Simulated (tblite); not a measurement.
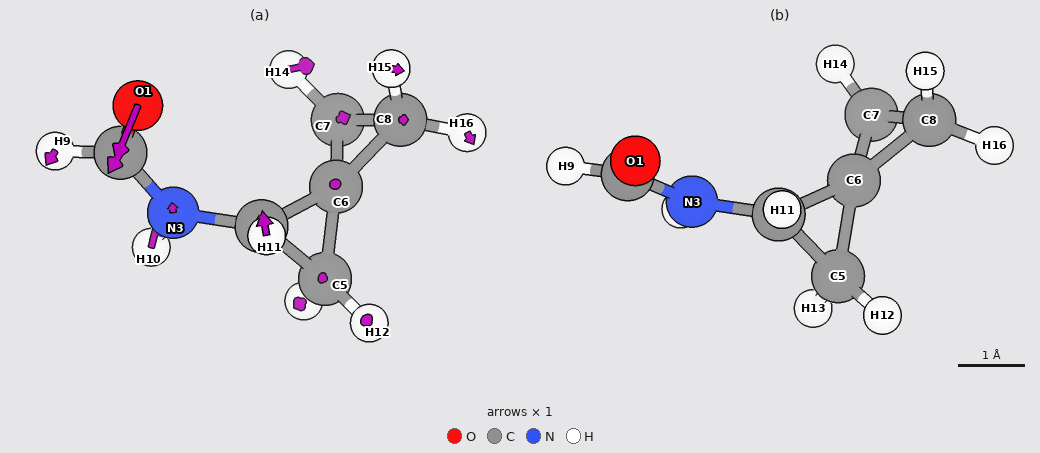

The structure of C6H8NO (multiplicity 2) before (left) and after (right) a relaxation, at one scale. The purple arrows give the displacements, at their true length.

A ball-and-stick model, seen from a free direction.

Level of theory: tblite 0.8.0, GFN2-xTB geometry optimisation, gas phase. 

### Summarise the run.

The largest move after the best rigid fit is that of the O atom, 1.01 Å. By element the largest moves are O 1.01 Å, H 0.68 Å, C 0.42 Å, N 0.18 Å. Some distances before and after: C–C 1.435 → 1.502 Å, C–C 1.551 → 1.504 Å, C–C 1.461 → 1.506 Å, C–N 1.446 → 1.423 Å. Among the angles between lasting bonds that change: C–C–H 120.7° → 134.5°, C–C–C 127.6° → 140.3°, C–C–H 123.9° → 135.9°. Among other motions, torsion angles change about C–N by about 40°. Over 91 geometry steps the energy falls by 47.3 kJ/mol. Cost: 0.42 s on 1 thread of Arm Neoverse V2, on a shared host.
